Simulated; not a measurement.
# Scatterers in a linear Be chain

Wanted: T(E), conductance and thermopower of the chain with each of a few defects.

Program: an electronic-structure code. Level of theory: DFT PBE, plane waves, PAW; relaxation of a chain's period, in the first sound run; inputs show where later runs differ. Results are calculated unless marked as measured.

## Step 1: The structure

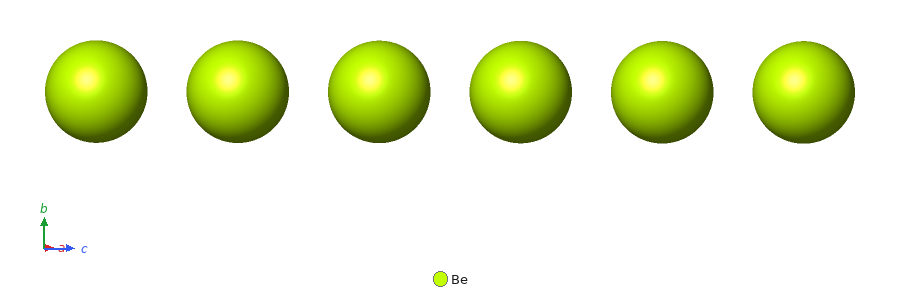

The starting structure, seen from the side, with the c axis across the page (beryllium green). 1×1×5 cells are drawn. Some periodic images of atoms are drawn too.

The cell holds 1 atom: 1 Be. Cell: a = 7.500 Å, b = 7.500 Å, c = 1.786 Å, α = 90.0°, β = 90.0°, γ = 90.0°. Vacuum lies along a and b. The structure's axis is c.

Structure file:

```cif
data_structure
_symmetry_space_group_name_H-M 'P 1'
_symmetry_Int_Tables_number 1
_cell_length_a 7.5000
_cell_length_b 7.5000
_cell_length_c 1.7856
_cell_angle_alpha 90.000
_cell_angle_beta 90.000
_cell_angle_gamma 90.000
_cell_volume 100.44
loop_
_atom_site_label
_atom_site_type_symbol
_atom_site_fract_x
_atom_site_fract_y
_atom_site_fract_z
_atom_site_occupancy
Be1 Be 0.50000 0.50000 0.00000 1
```

## Step 2: Relaxation of atoms and period

Band widths follow the bond lengths, so the chain is relaxed first. The atoms and the third cell vector are free; the box across stays fixed as vacuum. Moments are seeded so that a magnetic state can form if it lies lower. A Fermi-Dirac smearing is set since the result may be a metal. The pressure printed is a third of the stress's trace over the whole box, vacuum included; only the stress along the axis is relaxed.

Contents of input.yaml:

```yaml
crystal:
  lattice:
    - [7.5, 0.0, 0.0]
    - [0.0, 7.5, 0.0]
    - [0.0, 0.0, 1.7856]
  atoms:
    - { symbol: Be, position: [0.5, 0.5, 0.0], spin: 0.5 }
magnetization:
  spin_polarized: true
kpoints:
  mp_grid: { grid: [1, 1, 45] }
scf:
  occupations: { method: fermi_dirac, width: 0.05 }
hamiltonian:
  xc: pbe
relax:
  cell: { fix: [a, b, alpha, beta, gamma] }
  max_steps: 60
```

Launch:

```sh
$ dft run input.yaml --threads 4 --pin off --max-ram 8192MiB --backend cpu --events-out ev --progress --plain --runs-dir out
```

Numbers of over 12 decimals in the logs are rounded to 6 here.

Output:

```text
Engine: dft, aarch64-unknown-linux-gnu
Pseudopotentials: kind: paw
Pseudopotential: Be, paw, valence charge 2, recommended cutoff 420 eV (normal), Be.paw
Functional definition: PBE
  parameter kappa = 0.804
  parameter beta = 0.066725
  exchange = pbe_x(kappa = kappa, mu = beta*pi^2/3)
  correlation = pbe_c(beta = beta)
Crystal: 1 atoms, lattice volume = 100.440 Å³
Basis set: ecut = 420 eV, 1925 PW (Γ), exchange–correlation on 108×108×24 points (8 copies of the dense FFT grid, shifted against one another)
Bands: 6, of which v1, the nominal top of the filled ones, is band 1 counted from 1 (0 counted from 0)
Symmetry: 16 space group operations
Space group: P4/mmm (ITA 123), of the structure as read, at distance tolerance 4.6e-5 Å
Magnetic group: BNS 123.339 (UNI 999), of the structure as read, at distance tolerance 4.6e-5 Å
k-points: 23 of 45
Non-local potential: Be, projectors of the file, l = 0: 2, l = 1: 2, l = 2: 1
PAW form: soft (Blöchl's): semilocal exchange-correlation on the pseudo side does not see the compensation charge
PAW one-centre angular grid: Be, 110 points (default); XC on 64 Gauss nodes
Initial density: superposition of atomic densities (neutral atoms: chi_scale 0, normalization atom)
Starting moments: Σ|m| = 0.5 μB on 1 of 1 site
Initial wavefunctions: pseudopotential atomic-orbital guess
Functional: x = pbe(κ = 0.804, μ = 0.219515), c = pbe(β = 0.066725)
SCF iter   1: F=—  HF=-90.398070 eV  |F-HF|=—  |Δ(HF+E_count)|=         —  Δρ=2.21e-2 (↑1.75e-2 ↓2.21e-2)  dr2=2.02e0  dr2_m=3.43e-2  M=0.004 μB ∫|m|=0.012 μB  β_m=0.30  ethr=3.10e-3  ⟨swp⟩=5.9  Hψ=3083  notcnv=0
preconditioner: auto → none  [insulator: Δε(μ)=0.378 eV  Ē_g=9.934 eV  σ=0.050 eV  W_gap=0.95  n_scr=8 (ndim 8)  ℏωp=5.2 eV  f_vac=0.490  D(μ)=0.08/eV (n_scr^D=0)  ε∞_Penn≈1.3]
SCF iter   2: F=—  HF=-89.950311 eV  |F-HF|=—  |Δ(HF+E_count)|=   4.48e-1  Δρ=1.11e-2 (↑1.02e-2 ↓1.11e-2)  dr2=5.73e-1  dr2_m=7.03e-3  M=0.117 μB ∫|m|=0.117 μB  β_m=0.30  ethr=3.10e-3  ⟨swp⟩=2.5  Hψ=876  notcnv=0  defer=28
preconditioner: auto → LDOS  [metal: Δε(μ)=0.019 eV  Ē_g=9.163 eV  σ=0.050 eV  W_gap=0.09  n_scr=8 (ndim 8)  ℏωp=5.2 eV  f_vac=0.525  D(μ)=1.29/eV (n_scr^D=8)]
spin=Collinear: LDOS preconditioning applied to the charge; magnetization (m = ρ↑ − ρ↓) channel mixes plain (no charge-response kernel on spin).
SCF iter   3: F=—  HF=-89.830781 eV  |F-HF|=—  |Δ(HF+E_count)|=   1.20e-1  Δρ=3.84e-3 (↑2.91e-3 ↓3.84e-3)  dr2=7.64e-2  dr2_m=8.79e-4  M=0.364 μB ∫|m|=0.364 μB  β_m=1.00  ethr=3.10e-3  ⟨swp⟩=2.5  Hψ=516  notcnv=0  defer=28
SCF iter   4: F=—  HF=-89.813281 eV  |F-HF|=—  |Δ(HF+E_count)|=   1.75e-2  Δρ=2.35e-3 (↑2.35e-3 ↓7.82e-4)  dr2=3.58e-3  dr2_m=1.77e-3  M=0.360 μB ∫|m|=0.360 μB  β_m=1.00  ethr=3.10e-3  ⟨swp⟩=2.8  Hψ=444  notcnv=0  defer=28
SCF iter   5: F=—  HF=-89.819993 eV  |F-HF|=—  |Δ(HF+E_count)|=   6.71e-3  Δρ=1.61e-3 (↑6.78e-4 ↓1.61e-3)  dr2=2.90e-3  dr2_m=1.02e-3  M=0.405 μB ∫|m|=0.405 μB  β_m=1.00  ethr=1.79e-4  ⟨swp⟩=2.3  Hψ=519  notcnv=0  defer=33
SCF iter   6: F=—  HF=-89.821635 eV  |F-HF|=—  |Δ(HF+E_count)|=   1.64e-3  Δρ=1.03e-3 (↑3.94e-4 ↓1.03e-3)  dr2=1.19e-3  dr2_m=3.36e-4  M=0.427 μB ∫|m|=0.427 μB  β_m=1.00  ethr=1.45e-4  ⟨swp⟩=2.1  Hψ=374  notcnv=0  defer=33
SCF iter   7: F=—  HF=-89.822060 eV  |F-HF|=—  |Δ(HF+E_count)|=   4.24e-4  Δρ=4.29e-4 (↑4.29e-4 ↓1.16e-4)  dr2=2.75e-4  dr2_m=3.19e-5  M=0.429 μB ∫|m|=0.429 μB  β_m=1.00  ethr=5.93e-5  ⟨swp⟩=2.1  Hψ=484  notcnv=0  defer=33
SCF iter   8: F=—  HF=-89.821986 eV  |F-HF|=—  |Δ(HF+E_count)|=   7.35e-5  Δρ=2.81e-4 (↑2.81e-4 ↓1.15e-4)  dr2=1.98e-4  dr2_m=7.44e-6  M=0.431 μB ∫|m|=0.431 μB  β_m=0.30  ethr=1.38e-5  ⟨swp⟩=1.9  Hψ=293  notcnv=0  defer=33
Mixer restart at iter 8: flushing history
spin-set hold released at iteration 8 (site moments contracting): the magnetisation degrees of freedom join the quasi-Newton model from the next iteration; the mixer history was flushed
SCF iter   9: F=—  HF=-89.821925 eV  |F-HF|=—  |Δ(HF+E_count)|=   6.16e-5  Δρ=2.12e-4 (↑2.12e-4 ↓9.18e-5)  dr2=1.21e-4  dr2_m=3.96e-6  M=0.431 μB ∫|m|=0.431 μB  β_m=0.65  ethr=9.92e-6  ⟨swp⟩=1.4  Hψ=263  notcnv=0  defer=33
SCF iter  10: F=—  HF=-89.821849 eV  |F-HF|=—  |Δ(HF+E_count)|=   7.60e-5  Δρ=4.09e-5 (↑4.09e-5 ↓3.39e-5)  dr2=4.17e-6  dr2_m=9.90e-8  M=0.433 μB ∫|m|=0.433 μB  β_m=0.82  ethr=6.05e-6  ⟨swp⟩=2.0  Hψ=297  notcnv=0  defer=33
SCF iter  11: F=—  HF=-89.821608 eV  |F-HF|=—  |Δ(HF+E_count)|=   2.41e-4  Δρ=1.16e-5 (↑1.05e-5 ↓1.16e-5)  dr2=2.21e-7  dr2_m=4.87e-8  M=0.434 μB ∫|m|=0.434 μB  β_m=0.91  ethr=2.09e-7  ⟨swp⟩=2.0  Hψ=455  notcnv=0  defer=33
SCF iter  12: F=—  HF=-89.821608 eV  |F-HF|=—  |Δ(HF+E_count)|=   2.83e-7  Δρ=5.73e-6 (↑3.98e-6 ↓5.73e-6)  dr2=3.60e-8  dr2_m=8.84e-9  M=0.434 μB ∫|m|=0.434 μB  β_m=0.96  ethr=5.00e-9  ⟨swp⟩=3.7  Hψ=530  notcnv=0
SCF iter  13: F=—  HF=-89.821608 eV  |F-HF|=—  |Δ(HF+E_count)|=   5.81e-8  Δρ=1.00e-6 (↑4.52e-7 ↓1.00e-6)  dr2=9.09e-10  dr2_m=2.60e-10  M=0.434 μB ∫|m|=0.434 μB  β_m=0.98  ethr=1.80e-9  ⟨swp⟩=3.2  Hψ=505  notcnv=0
SCF iter  14: F=-89.821608 eV  HF=-89.821608 eV  |F-HF|=3.60e-11  |Δ(HF+E_count)|=   1.17e-9  Δρ=9.47e-8 (↑6.01e-8 ↓9.47e-8)  dr2=8.61e-12  dr2_m=4.07e-12  M=0.434 μB ∫|m|=0.434 μB  ethr=4.54e-11  ⟨swp⟩=2.8  Hψ=478  notcnv=0
SCF 1 converged in 14 iterations: F = -89.821608 eV  dr2 = 8.61e-12
  greatest PAW one-centre occupation: 0.578 electrons in one spin orbital (limit 2), on the Be atom at site 0 (counted from 0), in its partial waves of l = 1
relax step   1: F+E_penalty+E_count = -89.82160799 eV  Δ(F+E_penalty+E_count) = +0.000e0 eV  max|allowed force component| = 0.000e0 eV/Å  Δτ_max = 0.0000 Å  P = +3.324 GPa  Ω = 100.440 Å³  fix = [a, b, alpha, beta, gamma]  reactions: a -0.010, b -0.010 GPa  (14 SCF iters, dr2 threshold 1.00e-7 eV, accepted)
Crystal: 1 atoms, lattice volume = 105.336 Å³
Basis set: ecut = 420 eV, 2031 PW (Γ), exchange–correlation on 108×108×24 points (8 copies of the dense FFT grid, shifted against one another)
Initial density: handed on by an earlier stage of this run
Starting moments: Σ|m| = 0.5 μB on 1 of 1 site; this step starts from the density that it was given
Initial wavefunctions: those handed on with the density
iter 1 solved again at ethr=5.01e-4 eV; its pass at ethr=3.10e-3 eV (dr2=1.00e-2 eV) is discarded
SCF iter   1: F=—  HF=-90.074686 eV  |F-HF|=—  |Δ(HF+E_count)|=         —  Δρ=2.06e-3 (↑2.06e-3 ↓5.84e-4)  dr2=9.62e-3  dr2_m=7.95e-4  M=0.388 μB ∫|m|=0.388 μB  β_m=0.30  ethr=5.01e-4  ⟨swp⟩=1.0  Hψ=3500  notcnv=0
[...]
SCF iter  12: F=-90.243271 eV  HF=-90.243271 eV  |F-HF|=2.00e-12  |Δ(HF+E_count)|=  3.08e-10  Δρ=4.32e-8 (↑4.32e-8 ↓2.66e-8)  dr2=1.71e-12  dr2_m=1.02e-12  M=0.095 μB ∫|m|=0.095 μB  ethr=1.00e-12  ⟨swp⟩=1.0  Hψ=756  notcnv=0
SCF 3 converged in 12 iterations: F = -90.243271 eV  dr2 = 1.71e-12
  greatest PAW one-centre occupation: 0.463 electrons in one spin orbital (limit 2), on the Be atom at site 0 (counted from 0), in its partial waves of l = 0
relax step   3: F+E_penalty+E_count = -90.24327053 eV  Δ(F+E_penalty+E_count) = -1.676e-1 eV  max|allowed force component| = 0.000e0 eV/Å  Δτ_max = 0.0000 Å  P = +1.412 GPa  Ω = 110.233 Å³  energy of the carried Pulay correction = -2.129e-4 eV  fix = [a, b, alpha, beta, gamma]  reactions: a -0.064, b -0.064 GPa  (12 SCF iters, dr2 threshold 1.00e-7 eV, accepted)
[...]
relax step   4: F+E_penalty+E_count = -90.34524456 eV  Δ(F+E_penalty+E_count) = -1.020e-1 eV  max|allowed force component| = 0.000e0 eV/Å  Δτ_max = 0.0000 Å  P = +0.658 GPa  Ω = 115.255 Å³  energy of the carried Pulay correction = -3.177e-4 eV  fix = [a, b, alpha, beta, gamma]  reactions: a -0.087, b -0.087 GPa  (9 SCF iters, dr2 threshold 1.00e-7 eV, accepted)
[...]
relax step   5: F+E_penalty+E_count = -90.38177986 eV  Δ(F+E_penalty+E_count) = -3.654e-2 eV  max|allowed force component| = 0.000e0 eV/Å  Δτ_max = 0.0000 Å  P = +0.048 GPa  Ω = 120.122 Å³  energy of the carried Pulay correction = -4.167e-4 eV  fix = [a, b, alpha, beta, gamma]  reactions: a -0.095, b -0.095 GPa  (8 SCF iters, dr2 threshold 1.00e-7 eV, accepted)
[...]
relax step   6: F+E_penalty+E_count = -90.38281929 eV  Δ(F+E_penalty+E_count) = -1.039e-3 eV  max|allowed force component| = 0.000e0 eV/Å  Δτ_max = 0.0000 Å  P = -0.053 GPa  Ω = 121.048 Å³  energy of the carried Pulay correction = -4.352e-4 eV  fix = [a, b, alpha, beta, gamma]  reactions: a -0.096, b -0.096 GPa  (6 SCF iters, dr2 threshold 1.00e-7 eV, accepted)
[...]
relax step   7: F+E_penalty+E_count = -90.38494445 eV  Δ(F+E_penalty+E_count) = -2.125e-3 eV  max|allowed force component| = 0.000e0 eV/Å  Δτ_max = 0.0000 Å  P = -0.038 GPa  Ω = 121.048 Å³  fix = [a, b, alpha, beta, gamma]  reactions: a -0.091, b -0.091 GPa  stress off target by 6.68e-2 GPa on what of the cell is left free  SCF on the basis re-selected at this cell (its energy is not comparable with the rows above)  (5 SCF iters)
[...]
relax step   8: F+E_penalty+E_count = -90.38498598 eV  Δ(F+E_penalty+E_count) = -4.153e-5 eV  max|allowed force component| = 0.000e0 eV/Å  Δτ_max = 0.0000 Å  P = -0.059 GPa  Ω = 121.249 Å³  energy of the carried Pulay correction = -3.040e-6 eV  fix = [a, b, alpha, beta, gamma]  reactions: a -0.091, b -0.091 GPa  (6 SCF iters, dr2 threshold 1.11e-8 eV, accepted)
iter 1 solved again at ethr=1.03e-6 eV; its pass at ethr=3.10e-3 eV (dr2=2.05e-5 eV) is discarded
SCF iter   1: F=—  HF=-90.384990 eV  |F-HF|=—  |Δ(HF+E_count)|=         —  Δρ=3.86e-7 (↑3.82e-7 ↓3.86e-7)  dr2=9.51e-11  dr2_m=6.36e-14  M=-0.000 μB ∫|m|=0.000 μB  β_m=0.30  ethr=1.03e-6  ⟨swp⟩=2.4  Hψ=3428  notcnv=0
eigensolver tolerance schedule: the retry pair's looser diagonalisation over-reported the residual by 215752.82 of it (diagonalisation noise at an unbounded share of the residual, at the tolerance the schedule requests for it); recorded, not acted on — ethr = c·dr2/N_el stays at c = 1.0e-1
preconditioner: auto → none  [insulator: Δε(μ)=0.408 eV  Ē_g=7.047 eV  σ=0.050 eV  W_gap=0.96  n_scr=8 (ndim 8)  ℏωp=4.8 eV  f_vac=0.559  D(μ)=0.11/eV (n_scr^D=0)  ε∞_Penn≈1.5]
SCF iter   2: F=—  HF=-90.384990 eV  |F-HF|=—  |Δ(HF+E_count)|=   1.91e-8  Δρ=2.49e-7 (↑2.49e-7 ↓2.48e-7)  dr2=2.84e-11  dr2_m=3.70e-14  M=-0.000 μB ∫|m|=0.000 μB  β_m=0.36  ethr=4.76e-12  ⟨swp⟩=3.3  Hψ=408  notcnv=0
SCF iter   3: F=—  HF=-90.384990 eV  |F-HF|=—  |Δ(HF+E_count)|=   1.09e-8  Δρ=1.61e-7 (↑1.61e-7 ↓1.60e-7)  dr2=1.15e-11  dr2_m=2.08e-14  M=-0.000 μB ∫|m|=0.000 μB  β_m=0.67  ethr=1.00e-12  ⟨swp⟩=5.0  Hψ=622  notcnv=0
SCF iter   4: F=-90.384990 eV  HF=-90.384990 eV  |F-HF|=1.85e-12  |Δ(HF+E_count)|=   1.44e-8  Δρ=5.41e-9 (↑4.77e-9 ↓5.41e-9)  dr2=2.94e-14  dr2_m=1.11e-15  M=-0.000 μB ∫|m|=0.000 μB  ethr=1.00e-12  ⟨swp⟩=6.5  Hψ=740  notcnv=0
the starting moments were not kept: the SCF closed with an absolute magnetisation of 2.6e-8 μB, where they sum to 0.5 μB in size (1 site). That is at most 0.1 of that sum. Measured as dr2_m measures the in/out step, that magnetisation stands 2.0e-16 eV from none, at or under the dr2_threshold of 1.0e-11 eV: it is no larger than a step whose dr2_m would equal this threshold.
SCF 9 converged in 4 iterations: F = -90.384990 eV  dr2 = 2.94e-14
relax step   9: F+E_penalty+E_count = -90.38498971 eV  Δ(F+E_penalty+E_count) = -3.737e-6 eV  max|allowed force component| = 0.000e0 eV/Å  Δτ_max = 0.0000 Å  P = -0.059 GPa  Ω = 121.249 Å³  fix = [a, b, alpha, beta, gamma]  reactions: a -0.091, b -0.091 GPa  stress off target by 4.54e-3 GPa on what of the cell is left free  SCF on the basis re-selected at this cell (its energy is not comparable with the rows above)  (4 SCF iters)
basis re-selected at this cell: Δ(F+E_penalty+E_count) = -3.737e-6 eV, ΔP = +0.000 GPa vs the last step (what re-selecting the basis moved, of the pressure what is left beyond the Pulay correction that the steps carried, after the strain that the cell walked since its last selection, with what the two solves' SCF thresholds leave and, on support functions, any second-order correction that the steps lacked; it is no measure of the basis error at this ecutwfc). This SCF's stress stands 4.54e-3 GPa from its target on what of the cell is left free (relax.cell.stress_tol is 5.00e-2 GPa) and its largest allowed force component is 0.00e0 eV/Å (relax.f_tol is 1.00e-2 eV/Å): [rest of the remark cut]
SCF converged after 4 iterations
Magnetization: -0.0000 μB (1.0000 up, 1.0000 down)
Absolute magnetization: 0.0000 μB (∫|ρ↑−ρ↓|, with the PAW one-centre terms)
Spin contamination: 0.0000 ħ² per cell (⟨S²⟩ above its minimum at these occupations)
Per-site moments (μB) at R_I (Å): [(-6.337630675732297e-9, 0.889160)]
Free energy (F): -90.384990 eV
Harris-Foulkes:  -90.384990 eV  (|F-HF|=1.85e-12)
Internal energy: -90.383388 eV  (E = F + TS)
E sigma→0 (E₀):  -90.384189 eV
Entropy (-TS):   -0.001602 eV (-1.602 meV/atom)
Fermi energy:    -2.366432 eV
--- Per-component energies (eV) ---
  E_band       = -9.460112
  E_kinetic    = 15.191227
  E_local      = -48.256724  (includes V_loc(G=0)·N_el)
  E_nonlocal   = 5.845363
  E_hartree    = 18.012009
  E_xc         = -16.741741
  E_vxc        = -16.730265  (∫ρ·V_xc dr)
  E_paw        = -59.634336  (= ΣΔE_a)
  E_vpaw       = -1.533732  (= ΣTr[D̂ρ^β])
  E_aug_tail   = -0.000000  (compensation charges beyond the density's cutoff)
  E_ewald      = -4.799185
  E_smearing   = -0.001602  (= −TS)
  E_closure    = 0.000000  (closes the sum)
  Σ components = -90.384990   (vs F -90.384990, Δ=0.00e0)
--- Forces (eV/Å), atoms counted from 1 ---
  atom   1  Be     0.00000000     0.00000000     0.00000000
  max |Σ_I F_I| component: 1.58e-30 eV/Å
--- Stress (GPa, compression-positive) ---
       -0.090937       0.000000       0.000000
        0.000000      -0.090937       0.000000
        0.000000       0.000000       0.004545
  P = ⅓ Tr σ = -0.0591 GPa (-0.591 kbar)
--- Relaxed structure (7 steps of the walk, 7 accepted, 2 SCFs on fresh bases) ---
  F+E_penalty+E_count = -90.38498971 eV   max|allowed force component| = 0.000e0 eV/Å   (the final SCF, on the basis selected at the relaxed cell)
  cell:  # Å, volume = 121.2491 Å³
    - [7.5, 0.0, 0.0]
    - [0.0, 7.5, 0.0]
    - [0.0, 0.0, 2.155539]
  atoms:
    - { symbol: Be, position: [0.5, 0.5, 0.0] }
```

The job ended after 6.3 s (4 threads of Arm Neoverse V1, shared host; peak memory 0.33 GiB; 23 s of CPU time).

The steps of the relaxation:

```csv
step,energy less that of the first step (eV),largest force component (eV/Å),pressure (GPa),volume (Å³)
1,0.0000,0.0000,3.32,100.44
2,-0.2541,0.0000,2.24,105.34
3,-0.4217,0.0000,1.41,110.23
4,-0.5236,0.0000,0.66,115.25
5,-0.5602,0.0000,0.05,120.12
6,-0.5612,0.0000,-0.05,121.05
7*,-0.5633,0.0000,-0.04,121.05
8,-0.5634,0.0000,-0.06,121.25
9*,-0.5634,0.0000,-0.06,121.25
```

Relaxation steps marked * repeat the geometry before them on a plane-wave basis chosen anew for their cell, so energy and pressure can jump there.

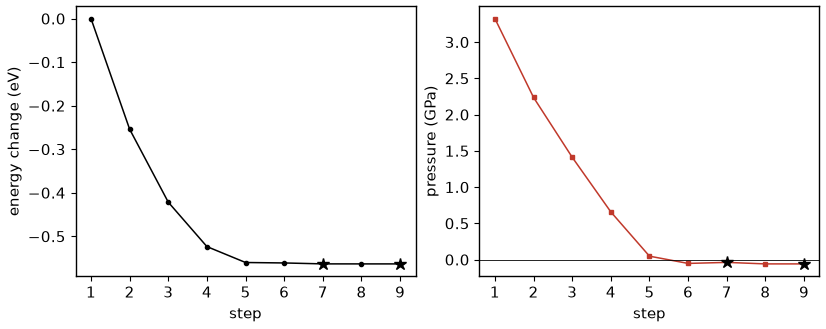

Energy and pressure along the relaxation. Stars mark steps on a basis chosen anew.

```csv
cell as run,before,after,change
c (Å),1.786,2.156,+20.7 %
```

The relaxed structure:

```xyz
1
Lattice="7.5000 0.0000 0.0000 0.0000 7.5000 0.0000 0.0000 0.0000 2.1555" Properties=species:S:1:pos:R:3
Be    3.7500    3.7500    0.0000
```

Numbers from this step:

```yaml
energy_at_zero_smearing: -90.3842 eV
cell_length_along_the_wire: 2.156 Å
```

The cell's length comes to 2.156 Å with no moment. That is +21 % against the start, more than a small adjustment.

The cell grew by 20.7 % in its periodic edges.

(Part 1 of 5 ends here.)

[Logs are printed without paths, hosts, clocks, repeated set-up lines and the standing remarks that a program may print on its own settings, such as how far it seeks lower states.]

[Hosts, paths, dates, database ids (printed as entryN), source tags and the programs' standing remarks are cut or masked in the printed files.]
